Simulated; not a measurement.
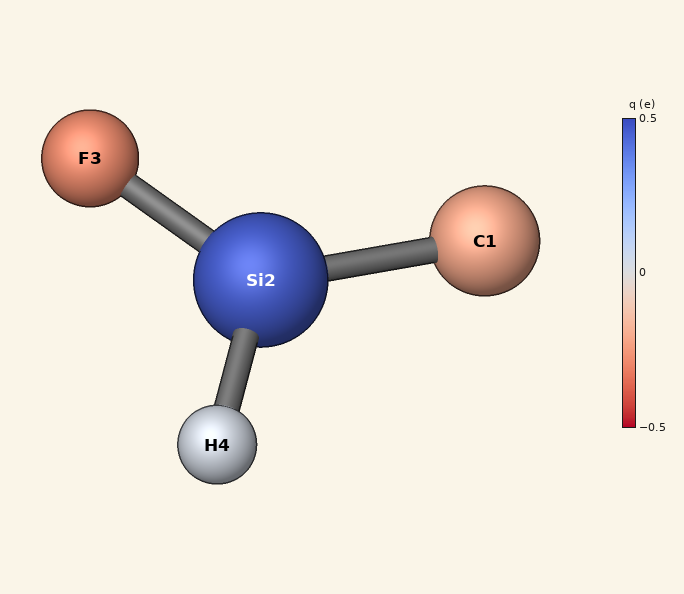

Atoms are coloured by their Mulliken charges. The geometry was computed by an optimisation with PBE0-D4/def2-TZVP. No frequency run is at hand to confirm it as a minimum. Properties computed with RKS PBE0-D4/def2-TZVP.

Q: Which atom carries the highest charge (most positive or least negative)?

A: Si2 (0.45 e).

Q: And the lowest?

A: F3 (−0.28 e).

Give the Mulliken charges atom by atom.

```json
{"atom": "C1", "value (e)": "−0.21"}
{"atom": "Si2", "value (e)": "0.45"}
{"atom": "F3", "value (e)": "−0.28"}
{"atom": "H4", "value (e)": "0.03"}
```

Mulliken values depend strongly on the basis set and can even reverse the polarity of a bond.

The PBE0-D4/def2-TZVP run behind this (4 atoms in its input) took 9.5 s (wall time) on 2 threads of Arm Neoverse V1. The host was shared, so the time is rough. The program was a development build.
